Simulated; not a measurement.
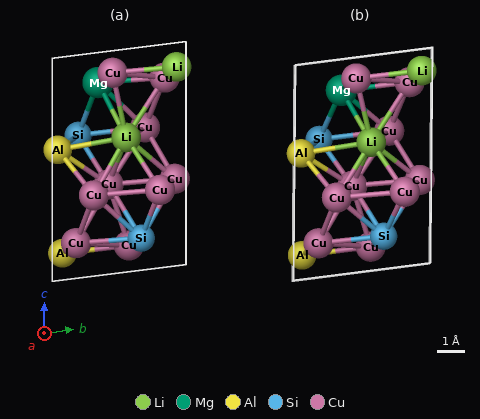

The structure of crystalline Li$_{2}$MgAl$_{2}$Cu$_{9}$Si$_{2}$ (a generated structure, set up in P1) (coarse preliminary run) before (left) and after (right) a relaxation, at one scale.

The picture is a ball-and-stick view of the cell of the calculation, reduced to other axes, seen along the a axis. Lengths and directions refer to the drawn axes.

Case: elements placed on the hcp lattice at random, relaxed further on a centred mesh.

Computed with an electronic-structure code, DFT PBE, scalar-relativistic, plane waves, PAW.

The input:
```yaml
crystal:
  lattice:
    - [1.9233209164, -4.6072917967, 0.2333404121]
    - [3.2046023499, 5.3470399824, 0.1392914553]
    - [0.5962109862, -0.0868787052, 8.3256441547]
  atoms:
    - { symbol: Li, position: [0.2083300472, 0.5530882788, 0.6034821628] }
    - { symbol: Li, position: [0.8035635984, 0.92990158, 0.8917588538] }
    - { symbol: Mg, position: [0.7379779417, 0.342649221, 0.8655795406] }
    - { symbol: Al, position: [0.2036508399, 0.0761745046, 0.1202988908] }
    - { symbol: Al, position: [0.6917085771, 0.0414597962, 0.5864685174] }
    - { symbol: Si, position: [0.3030643658, 0.1939154552, 0.6400615438] }
    - { symbol: Si, position: [0.280791715, 0.6658509982, 0.1435833501] }
    - { symbol: Cu, position: [0.7733148489, 0.1783295416, 0.1579514755] }
    - { symbol: Cu, position: [0.7204343827, 0.5732837611, 0.1179432929] }
    - { symbol: Cu, position: [0.7973348135, 0.6942943746, 0.6382277685] }
    - { symbol: Cu, position: [0.7685789532, 0.4218838321, 0.4030562133] }
    - { symbol: Cu, position: [0.1993582138, 0.311513592, 0.362250701] }
    - { symbol: Cu, position: [0.3131201923, 0.4517693294, 0.9011883121] }
    - { symbol: Cu, position: [0.6883765591, 0.8062674602, 0.3497793155] }
    - { symbol: Cu, position: [0.265032902, 0.9169591023, 0.3912518921] }
    - { symbol: Cu, position: [0.2382126842, 0.8406417527, 0.8504013516] }
  symmetry: { detect: false }
basis:
  ecutwfc: 420
kpoints:
  mp_grid: { grid: [5, 4, 3] }
hamiltonian:
  xc: pbe
scf:
  occupations: { method: gaussian, width: 0.1 }
  lower_state_search: "off"
output:
  forces: true
  stress: true
  eigenvalues: true
relax:
  adjacent_minimum: "off"
  f_tol: 0.04
  max_steps: 25
  cell: { stress_tol: 0.3 }
```

Command:
```bash
dft run input.yaml --threads 4 --pin off --max-ram 9216MiB --backend cpu --events-out ev --progress --plain --runs-dir out
```

**Describe what moved and what it gained.**

The largest moves relative to the cell, 0.083 Å, are those of Li2 and Si7. Si7 goes along [−2 −2 3]. Largest moves by element: Si 0.083 Å, Li 0.082 Å, Mg 0.077 Å, Al 0.067 Å, Cu 0.051 Å. The drawn cell changes as follows: a 4.998 → 5.063 Å (+1.3 %), b 5.194 → 5.332 Å (+2.7 %), c 8.347 → 8.075 Å (−3.3 %), α 81.9° → 81.0°, β 85.2° → 84.1°, γ 75.4° → 74.4°; the volume changes by −0.2 %. Near-neighbour distances that change, for instance: Al4–Cu16 2.798 → 2.650 Å, Si6–Cu10 2.590 → 2.718 Å, Si7–Cu8 2.658 → 2.786 Å, Si7–Cu11 2.774 → 2.655 Å. The space group stays P1 (No. 1). Over 4 accepted moves (5 points after the start) the energy falls by 7.3 meV per atom. The largest force component goes from 0.23 to 0.0076 eV/Å. The pressure goes from 0.03 to 0.05 GPa. At 1 point the geometry stayed and the basis and grid were re-selected for the new cell (energy shift of less than 0.05 meV per atom at most each time). The run took 2.8 min on 4 threads of Arm Neoverse V2, on a shared host, peak memory 1.2 GiB.
